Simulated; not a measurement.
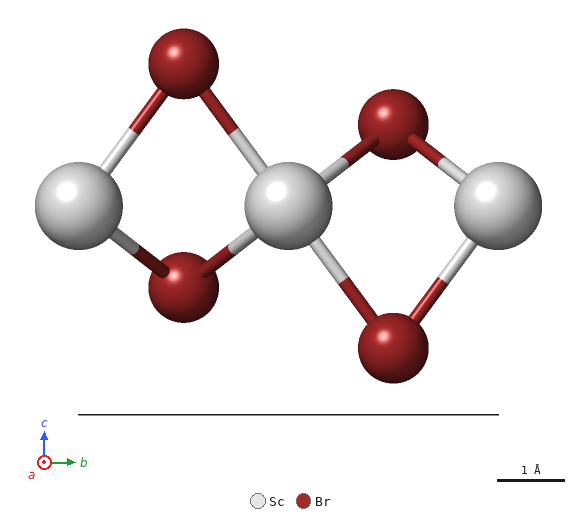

This is the input geometry for a relaxation of a free-standing layer of ScBr2 (a generated structure, set up in Pmma). Style: ball-and-stick. Shown: the 2 × 1 repeat of the cell, outlined in the plane, without the vacuum, along the a axis.

Theory: DFT PBE, scalar-relativistic, plane waves, PAW.

Input file:
```yaml
crystal:
  lattice:
    - [3.968468, 0.0, 0.0]
    - [0.0, 6.304112, 0.0]
    - [0.0, 0.0, 32.282954]
  atoms:
    - { symbol: Sc, position: [0.0, 0.0, 0.2942728333] }
    - { symbol: Sc, position: [0.0, 0.5, 0.2942728333] }
    - { symbol: Br, position: [0.0, 0.75, 0.2280868333] }
    - { symbol: Br, position: [0.5, 0.75, 0.3322023333] }
    - { symbol: Br, position: [0.0, 0.25, 0.3604588333] }
    - { symbol: Br, position: [0.5, 0.25, 0.2563433333] }
  periodic: [true, true, false]
basis:
  ecutwfc: 420
kpoints:
  mp_grid: { grid: [10, 6, 1] }
hamiltonian:
  xc: pbe
scf:
  occupations: { method: fermi_dirac, width: 0.15 }
output:
  forces: true
  stress: true
  eigenvalues: true
  write_density: true
  write_potential: true
  elf: true
  volumetric_format: npy
relax:
  adjacent_minimum: "off"
  f_tol: 0.001
  max_steps: 60
  cell: { stress_2d_tol: 0.005 }
```

Launched with:
```bash
dft run input.yaml --threads 4 --pin off --max-ram 8192MiB --backend cpu --events-out ev --progress --plain --runs-dir out
```

Question: What does the optimiser find from here?

Answer: The energy falls by 1.2 meV per cell of the calculation in 5 accepted moves (6 points after the start). Largest force component: 0.0075 eV/Å at the start, under 0.0001 eV/Å at the end. The SCF was repeated once at an unchanged geometry on a basis and grid sized afresh for the cell, which shifted the energy by less than 0.05 meV per cell of the calculation at most. The largest moves, 0.007 Å, are those of Br3 and Br5. Br5 goes along the normal (−c). Sc stays in place. In the plane the drawn cell goes a 7.937 → 7.897 Å (−0.5 %), b 6.304 → 6.349 Å (+0.7 %). Some distances before and after: Sc1–Sc2 3.152 → 3.174 Å.

Final geometry:

```
CELL_PARAMETERS angstrom
3.94872 0.00000 0.00000
0.00000 6.34865 0.00000
0.00000 0.00000 32.28295
ATOMIC_POSITIONS crystal
Sc 0.00000 0.00000 0.29427
Sc 0.00000 0.50000 0.29427
Br 0.00000 0.75000 0.22830
Br 0.50000 0.75000 0.33234
Br 0.00000 0.25000 0.36025
Br 0.50000 0.25000 0.25620
```

Timing: the PBE cell relaxation behind this (6 atoms in its input) took 1.8 min (wall time) on 4 threads of Arm Neoverse V1, with a peak memory of 1.6 GiB. The host was shared with other jobs. The program was a development build.
